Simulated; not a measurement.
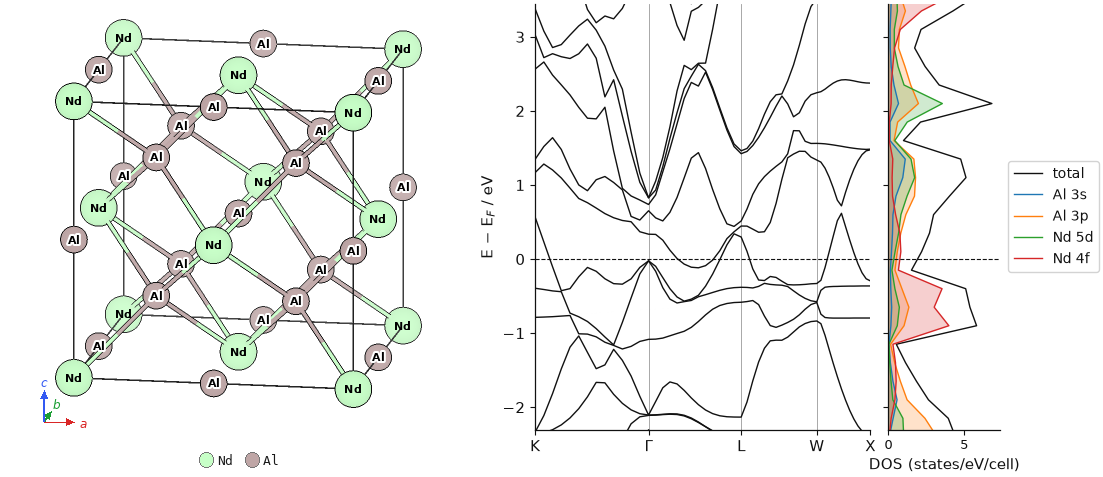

Band structure and density of states, beside the structure. Energies are counted from the Fermi level. The partial curves are projected on Löwdin-orthogonalised atomic shells.

The input:

```
crystal:
  lattice:
    - [0.0, 3.63111, 3.63111]
    - [3.63111, 0.0, 3.63111]
    - [3.63111, 3.63111, 0.0]
  atoms:
    - { symbol: Nd, position: [0.0, 0.0, 0.0] }
    - { symbol: Al, position: [0.5, 0.5, 0.5] }
    - { symbol: Al, position: [0.25, 0.25, 0.25] }
    - { symbol: Al, position: [0.75, 0.75, 0.75] }
  symmetry: { detect: false, time_reversal: true }
kpoints:
  mp_grid: { grid: [4, 4, 4], shift: [0.0, 0.0, 0.0] }
  band_path:
    path:
      - [0.375, 0.375, 0.75]
      - [0.0, 0.0, 0.0]
      - [0.5, 0.5, 0.5]
      - [0.5, 0.25, 0.75]
      - [0.5, 0.0, 0.5]
    npoints: 13
magnetization:
  spin_polarized: false
scf:
  occupations: { method: fermi_dirac }
  lower_state_search: "off"
  max_iter: 200
hamiltonian:
  pseudopotentials: { kind: paw }
  xc: r2scan
  hubbard:
    projectors: all-electron-ortho-atomic
    sites: [{ species: Nd, l: f, u_eff: 4.4 }]
basis:
  ecutwfc: 500
  fft_grid_basis: typed
output:
  forces: true
  stress: true
  eigenvalues: true
  bader: true
  populations: true
  elf: true
  write_potential: true
  volumetric_format: npy
  dos:
    e_range: [-12, 8]
    de: 0.05
    projected: { site_lists: { Al: [Al], Nd: [Nd] } }
checkpoint:
  read: saved_state
```

> Is there a gap at the Fermi level?

A metal: bands cross the Fermi level along this path.

> On which lines of the path do bands cross the Fermi level?

Bands cross the Fermi level on every line of the path.

> Which levels at L lie nearest to the Fermi level?

At L the nearest levels lie 0.38 eV below and 0.30 eV above the Fermi level.

> What is the density of states at the Fermi level?

The density of states at the Fermi level isn't well fixed here: it changes fast, and within 0.3 eV it runs from 1.5 to 3.7 per eV and cell.

The open f shell carries no moment in this run, so this isn't likely the ground state. The structure was built from a prototype or by substitution, so it need not be a known phase. The cell is at −7 GPa in this functional. Spin-orbit coupling is left out, which matters for Nd.

Cost: the run behind this (4 atoms in its input) took 1.7 min (wall time) on one thread (processor not recorded). The program was a development build.
